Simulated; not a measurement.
# Dielectric screening across six layers of 1T-MgBr₂

Six layers of 1T-MgBr₂ in a weak electric field along the normal (PBE-D3(BJ) in the unnamed code), with the atoms held in place. The curve is the change of the local field over that of the applied one, averaged over planes and then over 2.8 Å along z; ticks mark the 18 atomic layers.

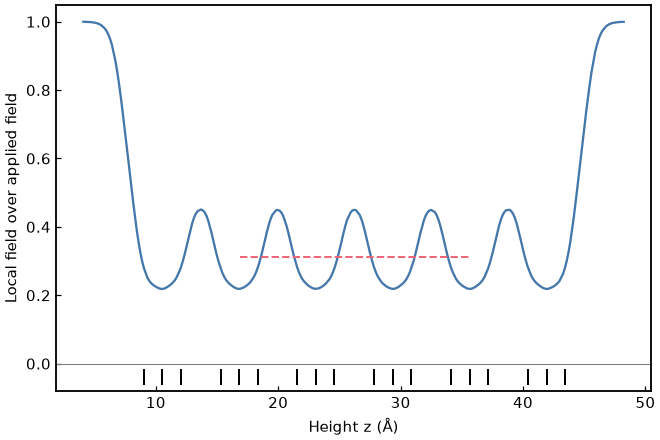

At the edges of the plot the field comes close to the applied one. In the middle it averages 0.31 of the applied field (dashed), whose inverse, about 3.2, is a rough figure for the permittivity of the interior across the layers, from the electrons alone since the atoms are held. It isn't uniform: in the inner half of that range it swings between 0.22 and 0.45, weakest within the layers, where the electrons are, and strongest in the gaps between them.

Values given without a source come from calculations.

Measured cost of this study's runs, whether or not they are used above (unnamed code, PBE-D3(BJ), MgBr2, 18 atoms, k-mesh 12×12×1, cutoff 420 eV), all on 4 threads of Arm Neoverse V1, shared host:

| run | runs | wall time |
| --- | --- | --- |
| SCF, bands and DOS | 1 | 1.8 min |
| SCF and bands | 4 | 1.8 to 2 min each |
